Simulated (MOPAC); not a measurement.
# Geometry relaxation, with input and output: C₂H₆O₂Si (charge +1) (part 1 of 4)

C₂H₆O₂Si, charge +1, multiplicity 2, computed with PM6, unrestricted (MOPAC 23.2.5).

The geometry was optimised with PM6.

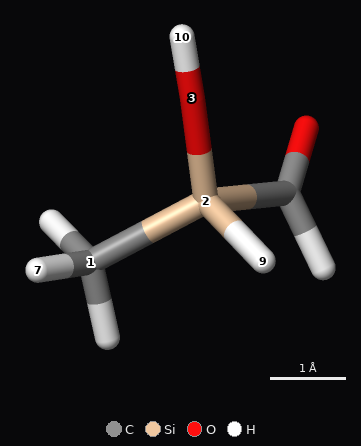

Fig. 1: The structure as given in the input (stick view, seen at a tilt; atoms are numbered from 1 in the order of the input).

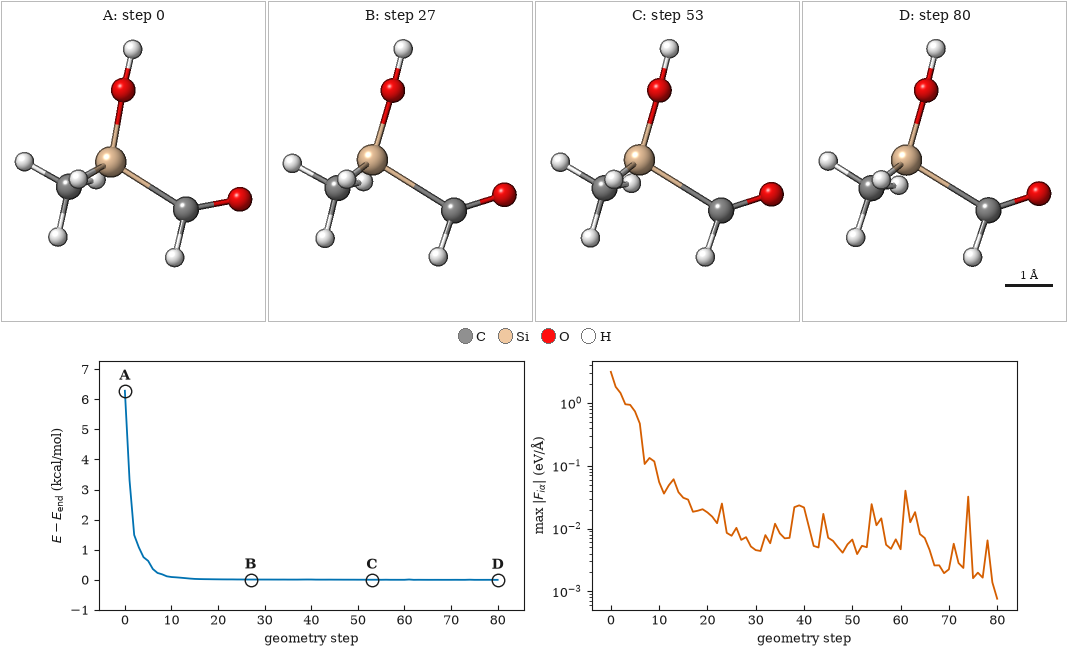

Fig. 2: Frames of the relaxation (ball-and-stick view, seen at a tilt) above the curves, on which the letters mark them (steps are counted from 0).

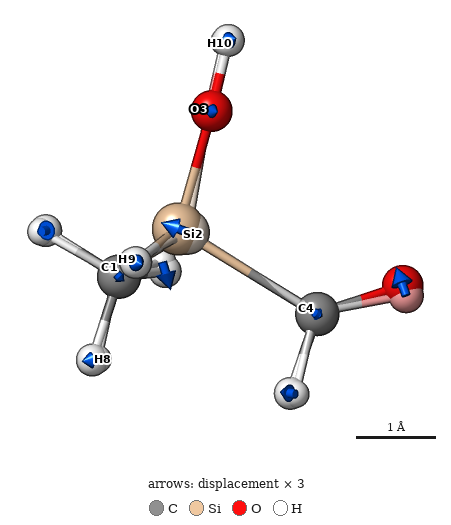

Fig. 3: Start (faint) and end (solid) with the displacements as blue arrows, magnified 3 times (ball-and-stick view, seen at a tilt). The two geometries are laid on each other by the best rigid fit. Over 80 geometry steps the energy falls by 6.28 kcal/mol. The largest force component goes from 3.1 to 0.00076 eV/Å. The atom that moves furthest after the best rigid fit is O5 (0.13 Å). By element the largest moves are O 0.13 Å, H 0.13 Å, Si 0.12 Å, C 0.05 Å. Distances before and after: Si2–C4 1.908 → 2.062 Å, C4–O5 1.215 → 1.181 Å, C1–Si2 1.836 → 1.805 Å, O3–H10 0.896 → 0.919 Å. Among the angles that change: O5–C4–H11 116.9° → 129.4°, C1–Si2–H9 112.5° → 119.1°, O3–Si2–C4 112.2° → 105.6°. (Atoms are counted from 1 in the order of the input.)

The input and output of the run follow.

## Input (input.mop)
```
PM6 CHARGE=1 UHF DOUBLET CYCLES=300 GNORM=0.05 DISP AUX(PRECISION=6) THREADS=1
PM6 optimise

C -0.741664 1 1.180464 1 0.502202 1
Si 0.358644 1 -0.287884 1 0.432954 1
O 1.894721 1 0.027643 1 0.495284 1
C -0.117800 1 -1.243414 1 -1.148443 1
O 0.344677 1 -1.324846 1 -2.269328 1
H -0.648632 1 1.831209 1 -0.382780 1
H -0.543701 1 1.810271 1 1.385235 1
H -1.796097 1 0.850074 1 0.563529 1
H 0.099381 1 -1.223791 1 1.505612 1
H 2.761371 1 0.250663 1 0.458556 1
H -1.053414 1 -1.843816 1 -0.934786 1
```

Launched with:
```bash
mopac input.mop
```

## The program's output
```
MOPAC v23.2.5
PM6 CALCULATION RESULTS

 *  PM6        - The PM6 Hamiltonian to be used
 *  DOUBLET    - SPIN STATE DEFINED AS A DOUBLET
 *  UHF        - UNRESTRICTED HARTREE-FOCK CALCULATION
 *
 *
 *
 *                 CHARGE ON SYSTEM = +1
 *
 *
 *
 *  THREADS=1  - MULTI-THREADING NOT USED
 *  CYCLES=    - DO A MAXIMUM OF 300 STEPS
 *  GNORM      - EXIT WHEN GRADIENT NORM DROPS BELOW 0.050
 *  AUX        - OUTPUT AUXILIARY INFORMATION
 *  DISP       - PRINT DISPERSION AND HYDROGEN BOND ENERGIES
PM6 CHARGE=1 UHF DOUBLET CYCLES=300 GNORM=0.05 DISP AUX(PRECISION=6) THREADS=1
 PM6 optimise

   ATOM   CHEMICAL          X               Y               Z
  NUMBER   SYMBOL      (ANGSTROMS)     (ANGSTROMS)     (ANGSTROMS)

     1       C         -0.74166400  *   1.18046400  *   0.50220200  *
     2      Si          0.35864400  *  -0.28788400  *   0.43295400  *
     3       O          1.89472100  *   0.02764300  *   0.49528400  *
     4       C         -0.11780000  *  -1.24341400  *  -1.14844300  *
     5       O          0.34467700  *  -1.32484600  *  -2.26932800  *
     6       H         -0.64863200  *   1.83120900  *  -0.38278000  *
     7       H         -0.54370100  *   1.81027100  *   1.38523500  *
     8       H         -1.79609700  *   0.85007400  *   0.56352900  *
     9       H          0.09938100  *  -1.22379100  *   1.50561200  *
    10       H          2.76137100  *   0.25066300  *   0.45855600  *
    11       H         -1.05341400  *  -1.84381600  *  -0.93478600  *

          CARTESIAN COORDINATES

    NO.       ATOM           X           Y           Z

     1         C         -0.7417      1.1805      0.5022
     2        Si          0.3586     -0.2879      0.4330
     3         O          1.8947      0.0276      0.4953
     4         C         -0.1178     -1.2434     -1.1484
     5         O          0.3447     -1.3248     -2.2693
     6         H         -0.6486      1.8312     -0.3828
     7         H         -0.5437      1.8103      1.3852
     8         H         -1.7961      0.8501      0.5635
     9         H          0.0994     -1.2238      1.5056
    10         H          2.7614      0.2507      0.4586
    11         H         -1.0534     -1.8438     -0.9348

           Empirical Formula: C2 H6 O2 Si  =    11 atoms

      MOLECULAR POINT GROUP   :   C1

 DOUBLET STATE CALCULATION

          UHF CALCULATION, NO. OF ALPHA ELECTRONS =   15
                           NO. OF BETA  ELECTRONS =   14

          Geometry optimization using EF

          DIAGONAL MATRIX USED AS START HESSIAN

 CYCLE:     1 TIME:   0.016 TIME LEFT:  2.00D  GRAD.:   113.884 HEAT:  69.79807
 CYCLE:     2 TIME:   0.016 TIME LEFT:  2.00D  GRAD.:    73.252 HEAT:  66.82550
 CYCLE:     3 TIME:   0.008 TIME LEFT:  2.00D  GRAD.:    49.193 HEAT:  65.00355
 CYCLE:     4 TIME:   0.008 TIME LEFT:  2.00D  GRAD.:    36.011 HEAT:  64.59110
 CYCLE:     5 TIME:   0.008 TIME LEFT:  2.00D  GRAD.:    38.975 HEAT:  64.26588
 CYCLE:     6 TIME:   0.000 TIME LEFT:  2.00D  GRAD.:    27.859 HEAT:  64.14205
 CYCLE:     7 TIME:   0.008 TIME LEFT:  2.00D  GRAD.:    19.761 HEAT:  63.87289
 CYCLE:     8 TIME:   0.008 TIME LEFT:  2.00D  GRAD.:     5.156 HEAT:  63.74256
 CYCLE:     9 TIME:   0.008 TIME LEFT:  2.00D  GRAD.:     5.515 HEAT:  63.69594
 CYCLE:    10 TIME:   0.008 TIME LEFT:  2.00D  GRAD.:     5.753 HEAT:  63.63020
 CYCLE:    11 TIME:   0.000 TIME LEFT:  2.00D  GRAD.:     2.742 HEAT:  63.60623
 CYCLE:    12 TIME:   0.008 TIME LEFT:  2.00D  GRAD.:     2.008 HEAT:  63.59596
 CYCLE:    13 TIME:   0.008 TIME LEFT:  2.00D  GRAD.:     2.504 HEAT:  63.58322
 CYCLE:    14 TIME:   0.008 TIME LEFT:  2.00D  GRAD.:     2.843 HEAT:  63.56895
 CYCLE:    15 TIME:   0.000 TIME LEFT:  2.00D  GRAD.:     2.300 HEAT:  63.55438
 CYCLE:    16 TIME:   0.008 TIME LEFT:  2.00D  GRAD.:     1.588 HEAT:  63.54350
 CYCLE:    17 TIME:   0.008 TIME LEFT:  2.00D  GRAD.:     1.238 HEAT:  63.53837
 CYCLE:    18 TIME:   0.008 TIME LEFT:  2.00D  GRAD.:     1.035 HEAT:  63.53539
 CYCLE:    19 TIME:   0.000 TIME LEFT:  2.00D  GRAD.:     0.890 HEAT:  63.53367
 CYCLE:    20 TIME:   0.008 TIME LEFT:  2.00D  GRAD.:     0.898 HEAT:  63.53119
 CYCLE:    21 TIME:   0.008 TIME LEFT:  2.00D  GRAD.:     0.899 HEAT:  63.52954
 CYCLE:    22 TIME:   0.008 TIME LEFT:  2.00D  GRAD.:     0.737 HEAT:  63.52775
 CYCLE:    23 TIME:   0.008 TIME LEFT:  2.00D  GRAD.:     0.613 HEAT:  63.52695
 CYCLE:    24 TIME:   0.000 TIME LEFT:  2.00D  GRAD.:     1.336 HEAT:  63.52700
 CYCLE:    25 TIME:   0.008 TIME LEFT:  2.00D  GRAD.:     0.567 HEAT:  63.52497
 CYCLE:    26 TIME:   0.008 TIME LEFT:  2.00D  GRAD.:     0.449 HEAT:  63.52449
 CYCLE:    27 TIME:   0.008 TIME LEFT:  2.00D  GRAD.:     0.531 HEAT:  63.52334
 CYCLE:    28 TIME:   0.000 TIME LEFT:  2.00D  GRAD.:     0.365 HEAT:  63.52284
 CYCLE:    29 TIME:   0.008 TIME LEFT:  2.00D  GRAD.:     0.337 HEAT:  63.52271
 CYCLE:    30 TIME:   0.008 TIME LEFT:  2.00D  GRAD.:     0.252 HEAT:  63.52236
 CYCLE:    31 TIME:   0.008 TIME LEFT:  2.00D  GRAD.:     0.256 HEAT:  63.52225
 CYCLE:    32 TIME:   0.008 TIME LEFT:  2.00D  GRAD.:     0.241 HEAT:  63.52210
 CYCLE:    33 TIME:   0.000 TIME LEFT:  2.00D  GRAD.:     0.409 HEAT:  63.52163
 CYCLE:    34 TIME:   0.008 TIME LEFT:  2.00D  GRAD.:     0.344 HEAT:  63.52127
 CYCLE:    35 TIME:   0.008 TIME LEFT:  2.00D  GRAD.:     0.546 HEAT:  63.52181
 CYCLE:    36 TIME:   0.008 TIME LEFT:  2.00D  GRAD.:     0.334 HEAT:  63.52086
 CYCLE:    37 TIME:   0.008 TIME LEFT:  2.00D  GRAD.:     0.240 HEAT:  63.52075
 CYCLE:    38 TIME:   0.000 TIME LEFT:  2.00D  GRAD.:     0.243 HEAT:  63.52051
 CYCLE:    39 TIME:   0.031 TIME LEFT:  2.00D  GRAD.:     1.157 HEAT:  63.52244
 CYCLE:    40 TIME:   0.008 TIME LEFT:  2.00D  GRAD.:     1.367 HEAT:  63.52362
 CYCLE:    41 TIME:   0.008 TIME LEFT:  2.00D  GRAD.:     1.039 HEAT:  63.52336
 CYCLE:    42 TIME:   0.008 TIME LEFT:  2.00D  GRAD.:     0.628 HEAT:  63.51988
 CYCLE:    43 TIME:   0.008 TIME LEFT:  2.00D  GRAD.:     0.331 HEAT:  63.51939
 CYCLE:    44 TIME:   0.008 TIME LEFT:  2.00D  GRAD.:     0.319 HEAT:  63.51931
 CYCLE:    45 TIME:   0.008 TIME LEFT:  2.00D  GRAD.:     0.868 HEAT:  63.51998
 CYCLE:    46 TIME:   0.000 TIME LEFT:  2.00D  GRAD.:     0.376 HEAT:  63.51896
 CYCLE:    47 TIME:   0.008 TIME LEFT:  2.00D  GRAD.:     0.324 HEAT:  63.51876
 CYCLE:    48 TIME:   0.008 TIME LEFT:  2.00D  GRAD.:     0.314 HEAT:  63.51813
 CYCLE:    49 TIME:   0.000 TIME LEFT:  2.00D  GRAD.:     0.238 HEAT:  63.51799
 CYCLE:    50 TIME:   0.008 TIME LEFT:  2.00D  GRAD.:     0.298 HEAT:  63.51768
 CYCLE:    51 TIME:   0.008 TIME LEFT:  2.00D  GRAD.:     0.339 HEAT:  63.51712
 CYCLE:    52 TIME:   0.008 TIME LEFT:  2.00D  GRAD.:     0.268 HEAT:  63.51700
 CYCLE:    53 TIME:   0.000 TIME LEFT:  2.00D  GRAD.:     0.303 HEAT:  63.51656
 CYCLE:    54 TIME:   0.008 TIME LEFT:  2.00D  GRAD.:     0.288 HEAT:  63.51617
 CYCLE:    55 TIME:   0.016 TIME LEFT:  2.00D  GRAD.:     1.354 HEAT:  63.51680
 CYCLE:    56 TIME:   0.008 TIME LEFT:  2.00D  GRAD.:     0.565 HEAT:  63.51484
 CYCLE:    57 TIME:   0.000 TIME LEFT:  2.00D  GRAD.:     0.789 HEAT:  63.51720
 CYCLE:    58 TIME:   0.008 TIME LEFT:  2.00D  GRAD.:     0.318 HEAT:  63.51463
 CYCLE:    59 TIME:   0.008 TIME LEFT:  2.00D  GRAD.:     0.235 HEAT:  63.51461
 CYCLE:    60 TIME:   0.008 TIME LEFT:  2.00D  GRAD.:     0.401 HEAT:  63.51457
 CYCLE:    61 TIME:   0.008 TIME LEFT:  2.00D  GRAD.:     0.283 HEAT:  63.51444
 CYCLE:    62 TIME:   0.008 TIME LEFT:  2.00D  GRAD.:     2.473 HEAT:  63.52414
 CYCLE:    63 TIME:   0.008 TIME LEFT:  2.00D  GRAD.:     0.639 HEAT:  63.51341
 CYCLE:    64 TIME:   0.008 TIME LEFT:  2.00D  GRAD.:     0.808 HEAT:  63.51507
 CYCLE:    65 TIME:   0.008 TIME LEFT:  2.00D  GRAD.:     0.456 HEAT:  63.51407
 CYCLE:    66 TIME:   0.000 TIME LEFT:  2.00D  GRAD.:     0.330 HEAT:  63.51360
 CYCLE:    67 TIME:   0.008 TIME LEFT:  2.00D  GRAD.:     0.192 HEAT:  63.51353
 CYCLE:    68 TIME:   0.008 TIME LEFT:  2.00D  GRAD.:     0.138 HEAT:  63.51372
 CYCLE:    69 TIME:   0.008 TIME LEFT:  2.00D  GRAD.:     0.165 HEAT:  63.51342
 CYCLE:    70 TIME:   0.008 TIME LEFT:  2.00D  GRAD.:     0.117 HEAT:  63.51341
 CYCLE:    71 TIME:   0.008 TIME LEFT:  2.00D  GRAD.:     0.145 HEAT:  63.51345
 CYCLE:    72 TIME:   0.008 TIME LEFT:  2.00D  GRAD.:     0.301 HEAT:  63.51412
 CYCLE:    73 TIME:   0.008 TIME LEFT:  2.00D  GRAD.:     0.166 HEAT:  63.51342
 CYCLE:    74 TIME:   0.008 TIME LEFT:  2.00D  GRAD.:     0.113 HEAT:  63.51337
 CYCLE:    75 TIME:   0.000 TIME LEFT:  2.00D  GRAD.:     1.957 HEAT:  63.51786
 CYCLE:    76 TIME:   0.008 TIME LEFT:  2.00D  GRAD.:     0.083 HEAT:  63.51318
 CYCLE:    77 TIME:   0.008 TIME LEFT:  2.00D  GRAD.:     0.086 HEAT:  63.51319
 CYCLE:    78 TIME:   0.000 TIME LEFT:  2.00D  GRAD.:     0.072 HEAT:  63.51314
 CYCLE:    79 TIME:   0.008 TIME LEFT:  2.00D  GRAD.:     0.409 HEAT:  63.51349
 CYCLE:    80 TIME:   0.008 TIME LEFT:  2.00D  GRAD.:     0.065 HEAT:  63.51306
 CYCLE:    81 TIME:   0.008 TIME LEFT:  2.00D  GRAD.:     0.034 HEAT:  63.51309

     GRADIENT =  0.03363 IS LESS THAN CUTOFF =  0.05000

 -------------------------------------------------------------------------------
 PM6 CHARGE=1 UHF DOUBLET CYCLES=300 GNORM=0.05 DISP AUX(PRECISION=6) THREADS=1
 PM6 optimise

     GEOMETRY OPTIMISED USING EIGENVECTOR FOLLOWING (EF).
     SCF FIELD WAS ACHIEVED

                              PM6 CALCULATION

          FINAL HEAT OF FORMATION =         63.51309 KCAL/MOL =     265.73876 KJ/MOL

          TOTAL ENERGY            =     -22508.39130 KCAL/MOL = ELECTRONIC ENERGY + CORE-CORE REPULSION
          ENERGY OF ATOMS         =      22571.90439 KCAL/MOL
                              SUM =         63.51309 KCAL/MOL
          DISPERSION ENERGY       =          0.00000 KCAL/MOL
                              SUM =         63.51309 KCAL/MOL = FINAL HEAT OF FORMATION

          TOTAL ENERGY            =       -976.05623 EV
          ELECTRONIC ENERGY       =      -2969.70452 EV
          CORE-CORE REPULSION     =       1993.64829 EV
          COSMO AREA              =        125.32 SQUARE ANGSTROMS
          COSMO VOLUME            =        114.55 CUBIC ANGSTROMS

          GRADIENT NORM           =          0.03363          =       0.01014 PER ATOM
          IONIZATION POTENTIAL    =         15.437056 EV
          ALPHA SOMO LUMO (EV)    =        -15.437 -5.796
          BETA  SOMO LUMO (EV)    =        -15.554 -6.899
          NO. OF ALPHA ELECTRONS  =         15
          NO. OF BETA  ELECTRONS  =         14
          MOLECULAR WEIGHT        =         90.1537         POINT GROUP:  C1

          MOLECULAR DIMENSIONS (Angstroms)

            Atom       Atom       Distance
            H     7    O     5     4.79962
            H    10    H    11     4.30338
            H     9    H     6     3.66081

          SCF CALCULATIONS        =         89

          WALL-CLOCK TIME         =      0.578 SECONDS
          COMPUTATION TIME        =      0.471 SECONDS

   ATOM   CHEMICAL          X               Y               Z
  NUMBER   SYMBOL      (ANGSTROMS)     (ANGSTROMS)     (ANGSTROMS)

     1       C         -0.76555278  *   1.15145919  *   0.45580734  *
     2      Si          0.36584516  *  -0.25340390  *   0.53320916  *
     3       O          1.90364782  *  -0.02610091  *   0.44150201  *
     4       C         -0.15190587  *  -1.25574661  *  -1.19338070  *
     5       O          0.40515722  *  -1.26178613  *  -2.23444335  *
     6       H         -0.76590284  *   1.77709334  *  -0.45589922  *
     7       H         -0.53071234  *   1.87332952  *   1.27719015  *
     8       H         -1.81989869  *   0.84320165  *   0.63633062  *
     9       H          0.11964467  *  -1.29851558  *   1.49010904  *
    10       H          2.79698683  *   0.18434840  *   0.39566709  *
    11       H         -1.09555348  *  -1.78127639  *  -0.88667739  *

                             CARTESIAN COORDINATES

   1    C       -0.765552783     1.151459192     0.455807338
   2   Si        0.365845160    -0.253403905     0.533209160
   3    O        1.903647822    -0.026100908     0.441502015
   4    C       -0.151905866    -1.255746612    -1.193380704
   5    O        0.405157215    -1.261786133    -2.234443349
   6    H       -0.765902841     1.777093337    -0.455899219
   7    H       -0.530712344     1.873329516     1.277190146
   8    H       -1.819898688     0.843201653     0.636330621
   9    H        0.119644665    -1.298515577     1.490109038
  10    H        2.796986834     0.184348402     0.395667088
  11    H       -1.095553477    -1.781276392    -0.886677387

           Empirical Formula: C2 H6 O2 Si  =    11 atoms

      MOLECULAR POINT GROUP   :   C1

          ALPHA EIGENVALUES
 -40.59914 -35.07706 -29.69575 -28.61131 -25.43508 -23.14191 -21.42499 -21.36738
 -19.32974 -19.02539 -18.39417 -17.89756 -17.76312 -15.66729 -15.43706  -5.79573
  -4.52827  -3.94100  -3.64360  -3.23077  -2.63994  -2.24001  -1.81466  -1.27273
  -1.17333   0.00980   0.36824   1.35885   1.47159   1.82659   2.67581

           BETA EIGENVALUES
 -38.51044 -35.06112 -29.48091 -27.91293 -25.36417 -21.23372 -20.49314 -20.39539
 -19.25489 -18.95794 -18.11451 -17.83159 -17.43168 -15.55448  -6.89862  -5.39777
  -4.39888  -3.81985  -3.37596  -3.21899  -2.58553  -2.22045  -1.19069  -1.17595
  -0.55245   0.03049   0.41804   1.36522   1.47526   1.83332   2.67835

              NET ATOMIC CHARGES AND DIPOLE CONTRIBUTIONS

  ATOM NO.   TYPE          CHARGE      No. of ELECS.   s-Pop       p-Pop       d-Pop
    1          C          -0.780980        4.7810     1.08802     3.69296
    2         Si           0.767198        3.2328     1.04627     1.27489     0.91164
    3          O          -0.465700        6.4657     1.54725     4.91845
    4          C           0.068384        3.9316     1.24577     2.68584
    5          O           0.049573        5.9504     1.85596     4.09447
    6          H           0.222604        0.7774     0.77740
    7          H           0.237880        0.7621     0.76212
    8          H           0.225364        0.7746     0.77464
    9          H           0.045871        0.9541     0.95413
   10          H           0.383005        0.6170     0.61699
   11          H           0.246800        0.7532     0.75320
 DIPOLE           X         Y         Z       TOTAL
 POINT-CHG.    -1.373    -1.555     1.080     2.338
 HYBRID         0.082     0.649    -1.257     1.417
 SUM           -1.290    -0.906    -0.177     1.586

          ATOMIC ORBITAL ELECTRON POPULATIONS

     Atom    s        px        py        pz      x^2-y^2     xz        z^2       yz        xy
    1  C   1.08802   1.21789   1.25428   1.22079
    2 Si   1.04627   0.33598   0.52707   0.41184   0.19451   0.17666   0.09486   0.17835   0.26726
    3  O   1.54725   1.38968   1.76020   1.76856
    4  C   1.24577   0.92028   0.80911   0.95645
    5  O   1.85596   1.40782   1.39727   1.28937
    6  H   0.77740
    7  H   0.76212
    8  H   0.77464
    9  H   0.95413
   10  H   0.61699
   11  H   0.75320

                    (SZ)    =    0.500000
                    (S**2)  =    0.766610

          ATOMIC ORBITAL SPIN POPULATIONS

    Atom   Total    s     px     py     pz   x^2-y^2  xz     z^2    yz     xy
         Atomic
    1  C  0.0161  0.002  0.006  0.007  0.002
    2 Si  0.0803  0.000 -0.000  0.002  0.032 -0.000  0.005  0.013  0.028  0.001
    3  O  0.0039  0.000  0.000  0.000  0.003
    4  C  0.0915  0.011  0.023  0.013  0.045
    5  O  0.6643  0.015  0.249  0.255  0.145
    6  H -0.0006 -0.001
    7  H  0.0006  0.001
    8  H -0.0002 -0.000
    9  H  0.0147  0.015
   10  H -0.0002 -0.000
   11  H  0.1297  0.130

 *                    *
 * JOB ENDED NORMALLY *
 *                    *

 TOTAL JOB TIME:             0.59 SECONDS

 == MOPAC DONE ==
```

## Trajectory as extended XYZ (Å, eV, eV/Å), 72 of the 81 frames kept, from step=0 to step=80
```
11
Properties=species:S:1:pos:R:3:forces:R:3 step=0 energy=3.02673
C    -0.7417    1.1805    0.5022    0.3367  -0.9336  -0.7959
Si    0.3586   -0.2879    0.4330    0.4301   1.5979   2.2905
O     1.8947    0.0276    0.4953   -0.6592  -0.3769  -0.4397
C    -0.1178   -1.2434   -1.1484    0.3385  -0.8529  -3.1335
O     0.3447   -1.3248   -2.2693   -0.4127   0.2585   1.5705
H    -0.6486    1.8312   -0.3828   -0.0761   0.2568   0.0497
H    -0.5437    1.8103    1.3852    0.0647   0.0774   0.1503
H    -1.7961    0.8501    0.5635   -0.1434   0.1007   0.1140
H     0.0994   -1.2238    1.5056    0.0388  -0.1703  -0.2665
H     2.7614    0.2507    0.4586    0.3845   0.1445   0.1235
H    -1.0534   -1.8438   -0.9348   -0.3019  -0.1021   0.3372
11
Properties=species:S:1:pos:R:3:forces:R:3 step=1 energy=2.89783
C    -0.7389    1.1707    0.4939    0.1898  -0.4260  -0.4135
Si    0.3622   -0.2747    0.4549    0.1034   0.8952   1.4377
O     1.8899    0.0229    0.4883   -0.2566  -0.2392  -0.3312
C    -0.1156   -1.2516   -1.1832   -1.0184  -0.4301   0.7569
O     0.3405   -1.3221   -2.2551    1.0426   0.0696  -1.8093
H    -0.6493    1.8334   -0.3821   -0.0721   0.2232   0.0100
H    -0.5430    1.8105    1.3869    0.0170  -0.0544  -0.0498
H    -1.7971    0.8507    0.5649   -0.1206   0.0655   0.0752
H     0.0999   -1.2258    1.5023    0.0351  -0.1996  -0.1539
H     2.7644    0.2517    0.4592    0.2733   0.0930   0.0905
H    -1.0558   -1.8449   -0.9317   -0.1937   0.0029   0.3875
```
